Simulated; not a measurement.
## Run report: Th3N4, geometry relaxation (part 1 of 2)

The run: geometry relaxation of Th3N4 (7 atoms in the cell). Method and program: DFT RPBE, scalar-relativistic, plane waves, PAW, no spin polarisation.

It belongs to a series of runs on one base structure; here: volume × 0.98.

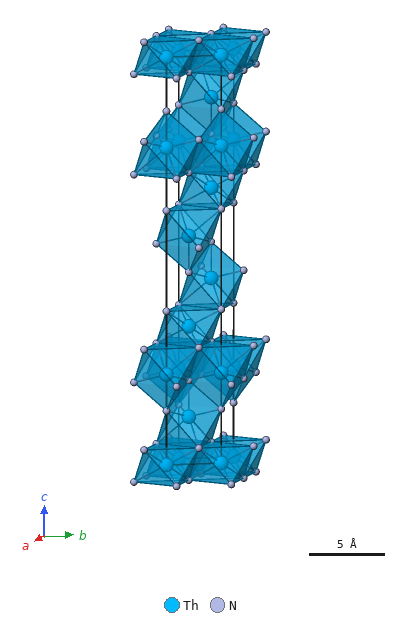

Figure 1. The starting structure (polyhedral view of the cell 3 times as large as that of the calculation, set on its symmetry axes, seen slightly off an axis; polyhedra are completed across the faces of the cell).

Input file
```yaml
crystal:
  lattice:
    - [1.93342588, 1.1162639523, 9.1957248374]
    - [-1.93342588, 1.1162639523, 9.1957248374]
    - [0.0, -2.2325279046, 9.1957248373]
  atoms:
    - { symbol: Th, position: [0.0, 0.0, 0.0] }
    - { symbol: Th, position: [0.2216135044, 0.2216135044, 0.2216135044] }
    - { symbol: Th, position: [0.7783864956, 0.7783864956, 0.7783864956] }
    - { symbol: "N", position: [0.1326753439, 0.1326753439, 0.1326753439] }
    - { symbol: "N", position: [0.8673246561, 0.8673246561, 0.8673246561] }
    - { symbol: "N", position: [0.3768644231, 0.3768644231, 0.3768644231] }
    - { symbol: "N", position: [0.6231355769, 0.6231355769, 0.6231355769] }
basis:
  ecutwfc: 420
  ecutrho_ratio: 4
kpoints:
  mp_grid: { grid: [8, 8, 8] }
hamiltonian:
  xc: rpbe
scf:
  occupations: { method: gaussian, width: 0.05 }
output:
  forces: true
  stress: true
  eigenvalues: true
relax:
  f_tol: 0.01
  max_steps: 40
  cell: { stress_tol: 0.1, fix: [volume] }
```

Launch command:
```bash
dft run input.yaml --threads 8 --pin off --max-ram 12288MiB --backend cpu --events-out ev --progress --plain --runs-dir out
```

Output
```
basis.fft_grid_basis auto: the FFT boxes are laid along the combinations [[1, 0, -1], [0, 1, -1], [0, 0, 1]] of the cell's own vectors, 3.867, 3.867 and 9.463 Å long. The dense box has 27×27×64 points. Along the cell's own vectors, as sized, it would have 64×64×64, 5.62 times as many. Of the 12 symmetry operations that the crystal satisfies within crystal.symmetry.tolerance (time reversal apart; of a slab, those that keep its plane) the dense box along the cell's own vectors carries 12, and the one as laid loses 8 of those. basis.fft_grid_basis: typed keeps the cell's own vectors: state it where this run's energies or levels are differenced outside the engine with another run's, or held beside a run that keeps those vectors.
Engine: dft, aarch64-unknown-linux-gnu
Pseudopotentials: kind: paw
Pseudopotential: Th, paw, valence charge 12, recommended cutoff 420 eV (normal), Th.paw
Pseudopotential: N, paw, valence charge 5, recommended cutoff 420 eV (normal), N.paw
Functional definition: RPBE
  parameter kappa = 0.804
  parameter beta = 0.06672455060314922
  exchange = rpbe_x(kappa = kappa, mu = beta*pi^2/3)
  correlation = pbe_c(beta = beta)
Crystal: 7 atoms, lattice volume = 119.078 Å³
Basis set: ecut = 420 eV, 2341 PW (Γ), FFT grids on a1−a3, a2−a3, a3, exchange–correlation on 54×54×128 points (8 copies of the dense FFT grid, shifted against one another)
Bands: 35, of which v1, the nominal top of the filled ones, is band 28 counted from 1 (27 counted from 0)
Symmetry: 12 space group operations
Space group: R-3m (ITA 166), of the structure as read, at distance tolerance 4.9e-5 Å
k-points: 65 of 512
Non-local potential: Th, projectors of the file, l = 0: 3, l = 1: 2, l = 2: 2, l = 3: 3
Non-local potential: N, projectors of the file, l = 0: 2, l = 1: 2, l = 2: 1
PAW form: soft (Blöchl's): semilocal exchange-correlation on the pseudo side does not see the compensation charge
PAW frozen core: Th, regenerated for the run's functional, and the local potential with it (the file was generated under x = pbe(κ = 0.804, μ = 0.2195149727645171), c = pbe(β = 0.06672455060314922))
PAW frozen core: N, regenerated for the run's functional, and the local potential with it (the file was generated under x = pbe(κ = 0.804, μ = 0.2195149727645171), c = pbe(β = 0.06672455060314922))
PAW one-centre angular grid: Th, 590 points (default); XC on 64 Gauss nodes
PAW one-centre angular grid: N, 110 points (default); XC on 64 Gauss nodes
Initial density: superposition of atomic densities (neutral atoms: chi_scale 0, normalization atom), corrected by the library's trained network
Initial wavefunctions: pseudopotential atomic-orbital guess
Functional: x = rpbe, c = pbe(β = 0.06672455060314922)
SCF iter   1: F=—  HF=-41308.493927 eV  |F-HF|=—  |Δ(HF+E_count)|=         —  Δρ=4.31e-3  dr2=1.61e-2  ethr=1.77e-3  ⟨swp⟩=5.2  Hψ=10375  notcnv=0
preconditioner: auto → Resta (q_TF=auto, 2.406 Å⁻¹)  ε∞=5.3  [insulator: Δε(μ)=1.552 eV  Ē_g=11.588 eV  σ=0.050 eV  W_gap=1.00  n_scr=30 (ndim 8)  ℏωp=24.1 eV  f_vac=0.000  D(μ)=0.00/eV (n_scr^D=0)  ε∞_Penn≈5.3]
SCF iter   2: F=—  HF=-41308.498000 eV  |F-HF|=—  |Δ(HF+E_count)|=   4.07e-3  Δρ=2.50e-3  dr2=4.25e-3  ethr=2.88e-5  ⟨swp⟩=2.3  Hψ=4359  notcnv=0  defer=110
SCF iter   3: F=—  HF=-41308.500770 eV  |F-HF|=—  |Δ(HF+E_count)|=   2.77e-3  Δρ=1.29e-3  dr2=2.73e-3  ethr=7.58e-6  ⟨swp⟩=2.0  Hψ=3465  notcnv=0  defer=110
SCF iter   4: F=—  HF=-41308.500548 eV  |F-HF|=—  |Δ(HF+E_count)|=   2.22e-4  Δρ=2.62e-4  dr2=1.08e-4  ethr=4.88e-6  ⟨swp⟩=2.0  Hψ=3142  notcnv=0  defer=110
SCF iter   5: F=—  HF=-41308.500623 eV  |F-HF|=—  |Δ(HF+E_count)|=   7.48e-5  Δρ=9.79e-5  dr2=1.32e-5  ethr=1.92e-7  ⟨swp⟩=2.3  Hψ=3691  notcnv=0  defer=110
SCF iter   6: F=—  HF=-41308.500651 eV  |F-HF|=—  |Δ(HF+E_count)|=   2.83e-5  Δρ=5.35e-5  dr2=3.97e-6  ethr=2.35e-8  ⟨swp⟩=2.0  Hψ=3812  notcnv=0  defer=118
SCF iter   7: F=—  HF=-41308.500652 eV  |F-HF|=—  |Δ(HF+E_count)|=   5.10e-7  Δρ=2.17e-5  dr2=6.81e-7  ethr=7.10e-9  ⟨swp⟩=2.0  Hψ=3145  notcnv=0  defer=120
SCF iter   8: F=-41308.500652 eV  HF=-41308.500652 eV  |F-HF|=4.32e-8  |Δ(HF+E_count)|=   3.94e-7  Δρ=5.07e-6  dr2=3.72e-8  ethr=1.79e-10  ⟨swp⟩=10.5  Hψ=11209  notcnv=0
SCF 1 converged in 8 iterations: F = -41308.500652 eV  dr2 = 3.72e-8
  greatest PAW one-centre occupation: 0.978 electrons in one spin orbital (limit 2), on the Th atom at site 2 (counted from 0), in its partial waves of l = 0
relax step   1: F+E_penalty+E_count = -41308.50065222 eV  Δ(F+E_penalty+E_count) = +0.000e0 eV  max|allowed force component| = 2.152e-1 eV/Å  Δτ_max = 0.0000 Å  P = +3.417 GPa  Ω = 119.078 Å³  fix = [volume]  reactions: volume +3.417 GPa  (8 SCF iters, dr2 threshold 1.00e-7 eV, accepted)
Basis set: ecut = 420 eV, 2335 PW (Γ), FFT grids on a1−a3, a2−a3, a3, exchange–correlation on 54×54×128 points (8 copies of the dense FFT grid, shifted against one another)
Initial density: handed on by an earlier stage of this run
Initial wavefunctions: those handed on with the density
iter 1 solved again at ethr=1.19e-4 eV; its pass at ethr=3.10e-3 eV (dr2=6.67e-2 eV) is discarded
SCF iter   1: F=—  HF=-41308.477909 eV  |F-HF|=—  |Δ(HF+E_count)|=         —  Δρ=6.20e-3  dr2=6.79e-2  ethr=1.19e-4  ⟨swp⟩=1.4  Hψ=14609  notcnv=0
preconditioner: auto → Resta (q_TF=auto, 2.406 Å⁻¹)  ε∞=5.4  [insulator: Δε(μ)=1.224 eV  Ē_g=11.488 eV  σ=0.050 eV  W_gap=1.00  n_scr=30 (ndim 8)  ℏωp=24.1 eV  f_vac=0.000  D(μ)=0.00/eV (n_scr^D=0)  ε∞_Penn≈5.4]
SCF iter   2: F=—  HF=-41308.466412 eV  |F-HF|=—  |Δ(HF+E_count)|=   1.15e-2  Δρ=2.53e-3  dr2=8.40e-3  ethr=1.19e-4  ⟨swp⟩=2.6  Hψ=3696  notcnv=0
SCF iter   3: F=—  HF=-41308.465072 eV  |F-HF|=—  |Δ(HF+E_count)|=   1.34e-3  Δρ=1.22e-3  dr2=2.13e-3  ethr=1.50e-5  ⟨swp⟩=2.0  Hψ=3056  notcnv=0
SCF iter   4: F=—  HF=-41308.464901 eV  |F-HF|=—  |Δ(HF+E_count)|=   1.70e-4  Δρ=2.37e-4  dr2=6.39e-5  ethr=3.80e-6  ⟨swp⟩=2.0  Hψ=3546  notcnv=0
SCF iter   5: F=—  HF=-41308.464943 eV  |F-HF|=—  |Δ(HF+E_count)|=   4.11e-5  Δρ=1.71e-4  dr2=4.18e-5  ethr=1.14e-7  ⟨swp⟩=2.1  Hψ=3847  notcnv=0
SCF iter   6: F=—  HF=-41308.464939 eV  |F-HF|=—  |Δ(HF+E_count)|=   3.53e-6  Δρ=4.11e-5  dr2=2.54e-6  ethr=7.47e-8  ⟨swp⟩=2.0  Hψ=3287  notcnv=0
SCF iter   7: F=-41308.464941 eV  HF=-41308.464941 eV  |F-HF|=1.39e-7  |Δ(HF+E_count)|=   2.26e-6  Δρ=1.11e-5  dr2=2.67e-7  ethr=1.25e-9  ⟨swp⟩=9.6  Hψ=11545  notcnv=0
SCF 2 converged in 7 iterations: F = -41308.464941 eV  dr2 = 2.67e-7
relax step   2: F+E_penalty+E_count = -41308.46494142 eV  Δ(F+E_penalty+E_count) = +3.571e-2 eV  max|allowed force component| = 8.510e-1 eV/Å  Δτ_max = 0.0464 Å  P = +1.252 GPa  Ω = 119.078 Å³  fix = [volume]  (7 SCF iters, dr2 threshold 7.00e-7 eV, rejected (line search))
Basis set: ecut = 420 eV, 2347 PW (Γ), FFT grids on a1−a3, a2−a3, a3, exchange–correlation on 54×54×128 points (8 copies of the dense FFT grid, shifted against one another)
iter 1 solved again at ethr=6.09e-5 eV; its pass at ethr=3.10e-3 eV (dr2=3.41e-2 eV) is discarded
SCF iter   1: F=—  HF=-41308.512029 eV  |F-HF|=—  |Δ(HF+E_count)|=         —  Δρ=4.38e-3  dr2=3.40e-2  ethr=6.09e-5  ⟨swp⟩=1.3  Hψ=14421  notcnv=0
preconditioner: auto → Resta (q_TF=auto, 2.406 Å⁻¹)  ε∞=5.3  [insulator: Δε(μ)=1.613 eV  Ē_g=11.586 eV  σ=0.050 eV  W_gap=1.00  n_scr=30 (ndim 8)  ℏωp=24.1 eV  f_vac=0.000  D(μ)=0.00/eV (n_scr^D=0)  ε∞_Penn≈5.3]
SCF iter   2: F=—  HF=-41308.505860 eV  |F-HF|=—  |Δ(HF+E_count)|=   6.17e-3  Δρ=1.78e-3  dr2=4.24e-3  ethr=6.07e-5  ⟨swp⟩=2.5  Hψ=3718  notcnv=0
SCF iter   3: F=—  HF=-41308.505125 eV  |F-HF|=—  |Δ(HF+E_count)|=   7.35e-4  Δρ=8.41e-4  dr2=1.04e-3  ethr=7.58e-6  ⟨swp⟩=2.0  Hψ=3075  notcnv=0
SCF iter   4: F=—  HF=-41308.505014 eV  |F-HF|=—  |Δ(HF+E_count)|=   1.12e-4  Δρ=1.64e-4  dr2=3.23e-5  ethr=1.86e-6  ⟨swp⟩=2.0  Hψ=3541  notcnv=0
SCF iter   5: F=—  HF=-41308.505034 eV  |F-HF|=—  |Δ(HF+E_count)|=   2.05e-5  Δρ=1.26e-4  dr2=2.17e-5  ethr=5.77e-8  ⟨swp⟩=2.2  Hψ=3462  notcnv=0
SCF iter   6: F=—  HF=-41308.505034 eV  |F-HF|=—  |Δ(HF+E_count)|=   3.54e-8  Δρ=2.81e-5  dr2=1.16e-6  ethr=3.87e-8  ⟨swp⟩=2.0  Hψ=3285  notcnv=0
SCF iter   7: F=—  HF=-41308.505035 eV  |F-HF|=—  |Δ(HF+E_count)|=   1.31e-6  Δρ=7.56e-6  dr2=1.37e-7  ethr=2.08e-9  ⟨swp⟩=2.0  Hψ=3900  notcnv=0
SCF iter   8: F=—  HF=-41308.505035 eV  |F-HF|=—  |Δ(HF+E_count)|=   1.08e-7  Δρ=2.20e-6  dr2=9.03e-9  ethr=2.45e-10  ⟨swp⟩=2.0  Hψ=3898  notcnv=0
SCF iter   9: F=—  HF=-41308.505035 eV  |F-HF|=—  |Δ(HF+E_count)|=   8.78e-9  Δρ=5.70e-7  dr2=4.66e-10  ethr=1.61e-11  ⟨swp⟩=2.0  Hψ=3895  notcnv=0
SCF iter  10: F=-41308.505035 eV  HF=-41308.505035 eV  |F-HF|=1.46e-11  |Δ(HF+E_count)|=  4.80e-10  Δρ=1.29e-7  dr2=2.10e-11  ethr=1.00e-12  ⟨swp⟩=7.5  Hψ=10234  notcnv=0
SCF 3 converged in 10 iterations: F = -41308.505035 eV  dr2 = 2.10e-11
relax step   3: F+E_penalty+E_count = -41308.50503544 eV  Δ(F+E_penalty+E_count) = -4.383e-3 eV  max|allowed force component| = 3.853e-2 eV/Å  Δτ_max = 0.0118 Å  P = +2.727 GPa  Ω = 119.078 Å³  energy of the carried Pulay correction = +6.864e-17 eV  fix = [volume]  reactions: volume +2.727 GPa  (10 SCF iters, accepted)
iter 1 solved again at ethr=3.55e-7 eV; its pass at ethr=3.10e-3 eV (dr2=1.99e-4 eV) is discarded
SCF iter   1: F=—  HF=-41308.505005 eV  |F-HF|=—  |Δ(HF+E_count)|=         —  Δρ=3.60e-4  dr2=2.00e-4  ethr=3.55e-7  ⟨swp⟩=2.5  Hψ=12512  notcnv=0
preconditioner: auto → Resta (q_TF=auto, 2.406 Å⁻¹)  ε∞=5.3  [insulator: Δε(μ)=1.514 eV  Ē_g=11.570 eV  σ=0.050 eV  W_gap=1.00  n_scr=30 (ndim 8)  ℏωp=24.1 eV  f_vac=0.000  D(μ)=0.00/eV (n_scr^D=0)  ε∞_Penn≈5.3]
SCF iter   2: F=—  HF=-41308.504975 eV  |F-HF|=—  |Δ(HF+E_count)|=   3.00e-5  Δρ=2.01e-4  dr2=5.15e-5  ethr=3.55e-7  ⟨swp⟩=2.6  Hψ=3222  notcnv=0
SCF iter   3: F=—  HF=-41308.504970 eV  |F-HF|=—  |Δ(HF+E_count)|=   4.37e-6  Δρ=1.20e-4  dr2=2.00e-5  ethr=9.19e-8  ⟨swp⟩=2.0  Hψ=3294  notcnv=0
SCF iter   4: F=—  HF=-41308.504967 eV  |F-HF|=—  |Δ(HF+E_count)|=   3.34e-6  Δρ=2.52e-5  dr2=5.66e-7  ethr=3.58e-8  ⟨swp⟩=2.0  Hψ=3277  notcnv=0
SCF iter   5: F=-41308.504967 eV  HF=-41308.504967 eV  |F-HF|=1.60e-8  |Δ(HF+E_count)|=   1.42e-7  Δρ=5.21e-6  dr2=2.37e-8  ethr=1.66e-10  ⟨swp⟩=8.9  Hψ=11072  notcnv=0
SCF 4 converged in 5 iterations: F = -41308.504967 eV  dr2 = 2.37e-8
relax step   4: F+E_penalty+E_count = -41308.50496697 eV  Δ(F+E_penalty+E_count) = +6.847e-5 eV  max|allowed force component| = 6.844e-2 eV/Å  Δτ_max = 0.0081 Å  P = +2.681 GPa  Ω = 119.078 Å³  energy of the carried Pulay correction = -1.030e-16 eV  fix = [volume]  (5 SCF iters, dr2 threshold 9.28e-8 eV, rejected (line search))
iter 1 solved again at ethr=1.46e-7 eV; its pass at ethr=3.10e-3 eV (dr2=8.17e-5 eV) is discarded
SCF iter   1: F=—  HF=-41308.505298 eV  |F-HF|=—  |Δ(HF+E_count)|=         —  Δρ=2.61e-4  dr2=8.33e-5  ethr=1.46e-7  ⟨swp⟩=2.6  Hψ=12559  notcnv=0
preconditioner: auto → Resta (q_TF=auto, 2.406 Å⁻¹)  ε∞=5.3  [insulator: Δε(μ)=1.538 eV  Ē_g=11.574 eV  σ=0.050 eV  W_gap=1.00  n_scr=30 (ndim 8)  ℏωp=24.1 eV  f_vac=0.000  D(μ)=0.00/eV (n_scr^D=0)  ε∞_Penn≈5.3]
SCF iter   2: F=—  HF=-41308.505288 eV  |F-HF|=—  |Δ(HF+E_count)|=   1.01e-5  Δρ=1.27e-4  dr2=1.65e-5  ethr=1.46e-7  ⟨swp⟩=2.0  Hψ=3221  notcnv=0
SCF iter   3: F=—  HF=-41308.505283 eV  |F-HF|=—  |Δ(HF+E_count)|=   4.91e-6  Δρ=6.42e-5  dr2=4.04e-6  ethr=2.95e-8  ⟨swp⟩=2.0  Hψ=2969  notcnv=0
SCF iter   4: F=—  HF=-41308.505283 eV  |F-HF|=—  |Δ(HF+E_count)|=   1.86e-7  Δρ=1.34e-5  dr2=1.74e-7  ethr=7.21e-9  ⟨swp⟩=2.1  Hψ=3280  notcnv=0
SCF iter   5: F=—  HF=-41308.505283 eV  |F-HF|=—  |Δ(HF+E_count)|=   3.91e-8  Δρ=7.80e-6  dr2=7.50e-8  ethr=3.11e-10  ⟨swp⟩=2.1  Hψ=3381  notcnv=0
SCF iter   6: F=—  HF=-41308.505283 eV  |F-HF|=—  |Δ(HF+E_count)|=   5.54e-9  Δρ=2.12e-6  dr2=3.92e-9  ethr=1.34e-10  ⟨swp⟩=2.0  Hψ=3289  notcnv=0
SCF iter   7: F=—  HF=-41308.505283 eV  |F-HF|=—  |Δ(HF+E_count)|=   3.74e-9  Δρ=4.42e-7  dr2=3.00e-10  ethr=6.99e-12  ⟨swp⟩=2.0  Hψ=3900  notcnv=0
SCF iter   8: F=-41308.505283 eV  HF=-41308.505283 eV  |F-HF|=1.46e-11  |Δ(HF+E_count)|=  4.44e-10  Δρ=9.77e-8  dr2=2.19e-11  ethr=1.00e-12  ⟨swp⟩=5.6  Hψ=9428  notcnv=0
SCF 5 converged in 8 iterations: F = -41308.505283 eV  dr2 = 2.19e-11
relax step   5: F+E_penalty+E_count = -41308.50528289 eV  Δ(F+E_penalty+E_count) = -2.474e-4 eV  max|allowed force component| = 7.813e-3 eV/Å  Δτ_max = 0.0041 Å  P = +2.776 GPa  Ω = 119.078 Å³  energy of the carried Pulay correction = -1.373e-16 eV  fix = [volume]  reactions: volume +2.776 GPa  (8 SCF iters, accepted)
Initial wavefunctions: pseudopotential atomic-orbital guess (no wavefunctions were taken with the density)
iter 1 solved again at ethr=1.07e-8 eV; its pass at ethr=3.10e-3 eV (dr2=6.00e-6 eV) is discarded
SCF iter   1: F=—  HF=-41308.505325 eV  |F-HF|=—  |Δ(HF+E_count)|=         —  Δρ=2.57e-5  dr2=6.68e-8  ethr=1.07e-8  ⟨swp⟩=4.6  Hψ=18378  notcnv=0
preconditioner: auto → Resta (q_TF=auto, 2.406 Å⁻¹)  ε∞=5.3  [insulator: Δε(μ)=1.537 eV  Ē_g=11.574 eV  σ=0.050 eV  W_gap=1.00  n_scr=30 (ndim 8)  ℏωp=24.1 eV  f_vac=0.000  D(μ)=0.00/eV (n_scr^D=0)  ε∞_Penn≈5.3]
SCF iter   2: F=—  HF=-41308.505325 eV  |F-HF|=—  |Δ(HF+E_count)|=   3.39e-7  Δρ=1.32e-5  dr2=1.73e-8  ethr=1.19e-10  ⟨swp⟩=2.0  Hψ=4084  notcnv=0
SCF iter   3: F=—  HF=-41308.505326 eV  |F-HF|=—  |Δ(HF+E_count)|=   2.07e-7  Δρ=1.39e-6  dr2=1.43e-9  ethr=3.08e-11  ⟨swp⟩=2.0  Hψ=3900  notcnv=0
SCF iter   4: F=-41308.505326 eV  HF=-41308.505326 eV  |F-HF|=1.38e-10  |Δ(HF+E_count)|=  6.11e-10  Δρ=4.66e-7  dr2=9.22e-11  ethr=1.00e-12  ⟨swp⟩=9.1  Hψ=10396  notcnv=0
SCF 6 converged in 4 iterations: F = -41308.505326 eV  dr2 = 9.22e-11
relax step   6: F+E_penalty+E_count = -41308.50532568 eV  Δ(F+E_penalty+E_count) = -4.279e-5 eV  max|allowed force component| = 7.723e-3 eV/Å  Δτ_max = 0.0000 Å  P = +2.777 GPa  Ω = 119.078 Å³  fix = [volume]  reactions: volume +2.777 GPa  stress off target by 5.34e-3 GPa on what of the cell is left free  SCF on the basis re-selected at this cell (its energy is not comparable with the rows above)  (4 SCF iters)
```

The RPBE fixed-volume relaxation behind this (7 atoms in its input) took 13 s of wall time on 8 threads of Arm Neoverse V2, with a peak memory of 0.72 GiB. The host was shared, so the time is rough. The program was a development build.
